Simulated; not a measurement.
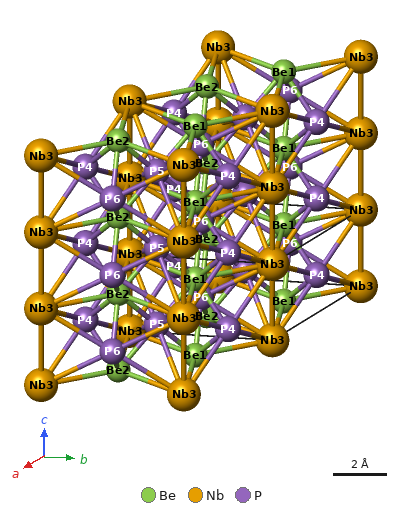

A crystal of Be₂NbP₃ (a generated structure, set up in P6/mmm) (coarse preliminary run), before the relaxation. The picture is a ball-and-stick view of the cell of the calculation, repeated 2 × 1 × 3 with one cell outlined, seen from a free direction.

Method: DFT PBE, scalar-relativistic, plane waves, PAW.

Input file:
```yaml
crystal:
  lattice:
    - [5.47329641, 0.0, 0.0]
    - [-2.7366482, 4.74001373, 0.0]
    - [0.0, 0.0, 3.30376891]
  atoms:
    - { symbol: Be, position: [0.33333333, 0.66666667, 0.0] }
    - { symbol: Be, position: [0.66666667, 0.33333333, 0.0] }
    - { symbol: Nb, position: [0.0, 0.0, 0.0] }
    - { symbol: P, position: [0.5, 0.0, 0.5] }
    - { symbol: P, position: [0.5, 0.5, 0.5] }
    - { symbol: P, position: [0.0, 0.5, 0.5] }
basis:
  ecutwfc: 420
kpoints:
  mp_grid: { grid: [6, 6, 6] }
hamiltonian:
  xc: pbe
scf:
  occupations: { method: gaussian, width: 0.1 }
  lower_state_search: "off"
output:
  forces: true
  stress: true
  eigenvalues: true
relax:
  adjacent_minimum: "off"
  f_tol: 0.04
  max_steps: 70
  cell: { stress_tol: 0.4 }
```

Launched with:
```bash
dft run input.yaml --threads 1 --pin off --max-ram 2048MiB --backend cpu --events-out ev --progress --plain --runs-dir out
```

### Where does the relaxation end?

No atom moves by more than 0.005 Å relative to the cell. The drawn cell changes as follows: a = b 5.473 → 5.063 Å (−7.5 %), c 3.304 → 3.370 Å (+2.0 %); the volume changes by −12.7 %. Among the contacts that change: Be1–Nb3 3.160 → 2.923 Å, Nb3–P4 3.197 → 3.041 Å, Nb3–Nb3 3.304 → 3.370 Å, Be1–P4 2.286 → 2.231 Å. The space group stays P6/mmm (No. 191). Over 3 accepted moves (5 points after the start) the energy falls by 79.7 meV per atom. All forces vanish by symmetry, so only the cell relaxes. The pressure goes from −9.23 to 0.26 GPa. The line search rejected the trial step at point 2 of the run, counted from 0. At 1 point the geometry stayed and the basis and grid were re-selected for the new cell (energy shift of 0.1 meV per atom at most each time).

History of the run:

```
step  E − E(0), meV/atom  pressure, GPa  volume, Å³/atom                      note
   0                0.00          -9.23           14.285                          
   1              -67.54          -3.46           13.070                          
   2              -64.49           2.77           12.130                  rejected
   3              -79.35          -0.80           12.600                          
   4              -79.79           0.27           12.469                          
   5              -79.67           0.26           12.469  same geometry, new basis
```

The structure at the end:

```
CELL_PARAMETERS angstrom
5.06329 0.00000 0.00000
-2.53165 4.38494 0.00000
0.00000 0.00000 3.36976
ATOMIC_POSITIONS crystal
Be 0.33333 0.66667 0.00000
Be 0.66667 0.33333 0.00000
Nb 0.00000 0.00000 0.00000
P 0.50000 0.00000 0.50000
P 0.50000 0.50000 0.50000
P 0.00000 0.50000 0.50000
```

After the run, drawn alike:

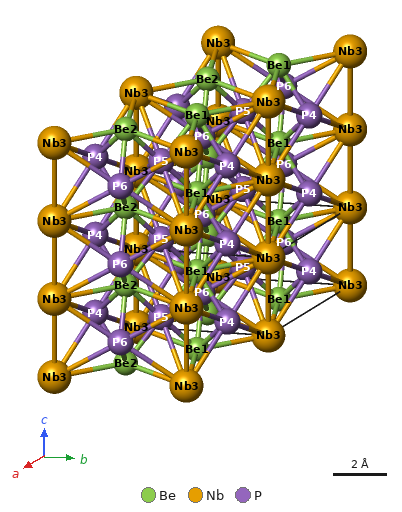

The PBE cell relaxation behind this (6 atoms in its input) took 36 s of wall time on one thread of Arm Neoverse N1, with a peak memory of 0.37 GiB. The host was shared, so the time is rough. The program was a development build.
